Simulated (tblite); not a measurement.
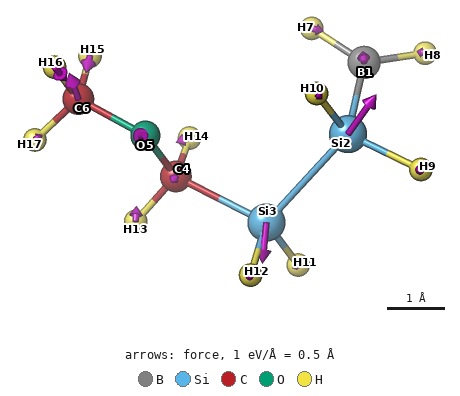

Starting geometry of C2H11BOSi2 with the computed forces as purple arrows. Style: ball-and-stick. Shown at a tilt.

Level of theory: GFN2-xTB geometry optimisation, gas phase (tblite 0.8.0). 

> Is this structure relaxed? If not, where do the atoms go?

It isn't relaxed: the largest force vector, on Si2, is 1.84 eV/Å. The final displacements have little in common with the starting forces (cosine between the two patterns 0.08). Over 228 geometry steps the energy falls by 23.3 kcal/mol. H8 moves most after the best rigid fit: 2.69 Å. Largest moves by element: H 2.69 Å, B 1.87 Å, C 1.03 Å, O 0.96 Å, Si 0.47 Å. Some distances before and after: B1–O5 4.284 → 1.671 Å, Si2–Si3 2.217 → 2.320 Å, Si3–C4 1.875 → 1.938 Å, B1–Si2 1.933 → 1.983 Å. New bonds form: B1–O5 (4.28 → 1.67 Å). Among the angles between lasting bonds that change: Si2–Si3–H11 109.6° → 126.5°, Si2–Si3–C4 109.5° → 93.0°, B1–Si2–Si3 109.9° → 95.3°. Among other motions, torsion angles change about Si3–C4 by about 25°. The run took 2.7 s on 1 thread of Arm Neoverse N1, on a shared host.
